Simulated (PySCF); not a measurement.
Cu(CNMe)(OH) (C2H4CuNO).

Computed with PySCF, PBE0/def2-SVP, geometry: GFN2-xTB. This is a single-reference result, which may miss multireference character in this system. No frequency check shows the geometry to be a minimum. GFN2-xTB bond lengths at metals and heavier atoms can be off by up to 0.1 Å and shapes distorted, which carries into these values.

The calculation's input:

```python
import numpy as np
from pyscf import gto, scf, dft, lo
from pyscf.data.elements import chemcore

def solve(mol, dm0=None, hcore=None):
    mf = (dft.UKS if mol.spin else dft.RKS)(mol, xc='pbe0')
    mf.grids.level = 3
    mf = mf.density_fit(auxbasis='def2-universal-jkfit')
    mf.conv_tol, mf.max_cycle = 1e-8, 80
    if hcore is not None:
        mf.get_hcore = lambda *args: hcore
    mf.kernel(dm0)
    if not mf.converged:
        mf = mf.newton().run(mf.mo_coeff, mf.mo_occ, max_cycle=30)
    assert mf.converged, 'SCF not converged'
    return mf

mol = gto.M(atom='''
Cu    -0.91365     0.00013    -0.00006
C      0.83109     0.00597     0.00033
N      1.99747     0.00120     0.00044
C      3.38582    -0.00918    -0.00032
H      3.75645     1.01375     0.08673
H      3.74732    -0.44828    -0.93215
H      3.74665    -0.59916     0.84430
O     -2.61368     0.09400    -0.00004
H     -3.12878    -0.71126    -0.00011
''', basis='def2-svp', charge=0, spin=0, verbose=4)
mf = solve(mol)
occ_all = mf.mo_coeff[:, mf.mo_occ > 0]
occ = occ_all[:, chemcore(mol):]
loc = lo.ibo.ibo(mol, occ, iaos=lo.iao.iao(mol, occ_all))
fock, s = mf.get_fock(), mf.get_ovlp()
ortho = lo.orth_ao(mol, 'meta_lowdin')
ortho = lo.vec_lowdin(lo.iao.iao(mol, occ_all), s)
labels = lo.iao.reference_mol(mol).ao_labels(fmt=None)
vir = lo.vvo.livvo(mol, occ_all, mf.mo_coeff[:, mf.mo_occ == 0])
both = np.hstack([loc, vir])
p = (ortho.T @ s @ both) ** 2
pop = np.array([p[[l[0] == a for l in labels]].sum(0) for a in range(mol.natm)])
spd = np.array([[p[[l[0] == a and l[2][-1] == k for l in labels]].sum(0) for k in 'spd'] for a in range(mol.natm)])
eps = np.einsum('pi,pq,qi->i', both, fock, both)
for i in np.argsort(eps):
    top = np.argsort(-pop[:, i])[:3]
    print('%3d %s %9.4f Eh ' % (i + 1, 'occ' if i < loc.shape[1] else 'vir', eps[i]), '  '.join('%s%d %.3f' % (mol.atom_symbol(a), a + 1, pop[a, i]) for a in top))
np.savez('result.npz', c=both, nocc=loc.shape[1], pop=pop, spd=spd, eps=eps, e=mf.e_tot)
```

Command:

```sh
OMP_NUM_THREADS=1 python input.py
```

The run took 15 s on 1 thread of Arm Neoverse V2 (shared host), peak memory 0.46 GiB.

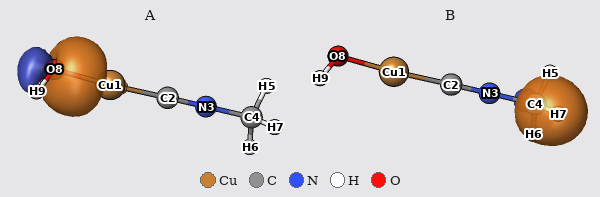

Intrinsic bond orbitals (IBO), occupied; each surface holds about 85 % of the orbital's density. Energies are diagonal elements of the Fock matrix.

Identify each orbital.

By panel:
- A: pair mostly on O8, shared in part with Cu1 (O8 87 %, Cu1 12 %; −13.8 eV)
- B: σ bond C4–H7 (C4 58 %, H7 40 %; −15.1 eV)
